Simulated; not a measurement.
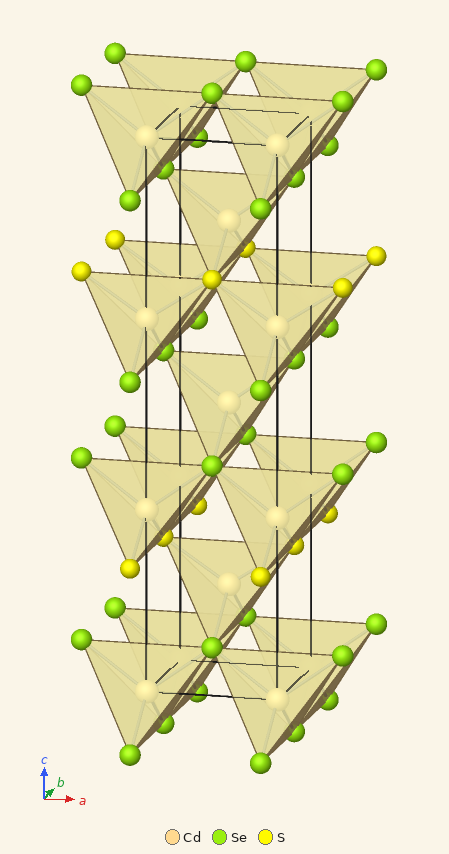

Polyhedral representation of a periodic structure, projected slightly off an axis. The wireframe shows the conventional unit cell. Some neighbours outside the box are added. Cell: a = 4.32 Å, b = 4.32 Å, c = 18.30 Å, α = 90.00°, β = 90.00°, γ = 90.00°.

Starting structure: a structure type filled with these elements by a generator (whether the compound takes this form wasn't checked). Earlier steps of the study, as a rule a relaxation of our own, may have changed the cell and positions, so they can lie some per cent off the listed ones. It went into a calculation with the program.

Give a description of the structure.

Answer. It has the composition Cd3Se2S. The space group is I-4m2 (No. 119); the lattice is body-centred tetragonal. Cell content 6 Cd, 4 Se, 2 S; Z = 2. Se is linked to four Cd in a tetrahedral arrangement at about 2.7 Å. S sits among four Cd in a tetrahedral arrangement at about 2.6 Å. Cd takes two kinds of site: 4e with two Se and two S in a tetrahedral arrangement (about 2.7 Å to Se, 2.6 Å to S); 2a with four Se in a tetrahedral arrangement at about 2.7 Å. The bonds build a three-dimensional framework.

Electronic-structure method: unnamed code, DFT PBE, scalar-relativistic, plane waves, PAW. Parameters: a cutoff energy of 420 eV, k-points about 0.21 Å⁻¹ apart, Gaussian smearing of 0.02 eV, no spin polarisation.

How large a gap does the method give, if there is one?

Answer. A semiconductor at this level, with a gap of 0.63 eV, direct.

What does a Bader analysis give?

Answer. Cd +0.72 to +0.79 e; Se -0.72 e; S -0.85 e.

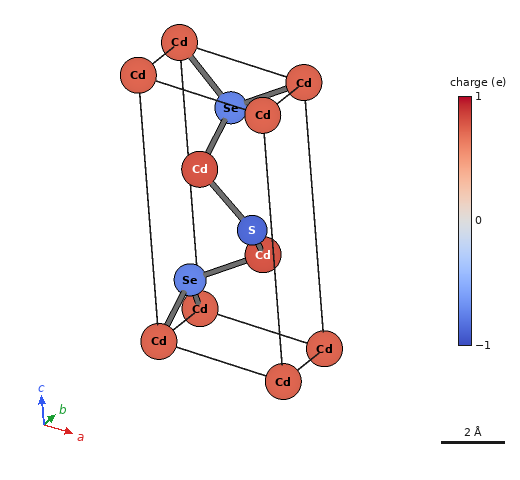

The atoms coloured by those charges. The run's cell of 6 atoms is drawn in a reduced setting, so axes and origin can differ from the first picture.

Is this the optimised geometry for these settings?

Answer. Yes. All forces vanish to within 0.01 eV/Å. The pressure is 0.0 GPa, close to zero.

Timing: the PBE single point behind this (6 atoms in its input) took 2.1 min of wall time on 4 threads of AMD EPYC 7R43 (Zen 3), with a peak memory of 2.1 GiB. Launch command: `dft run input.yaml --threads 4 --pin off --max-ram 8192MiB --backend cpu --events-out ev --progress --plain --runs-dir out`. The host was shared, so the time is rough. The program was a development build.
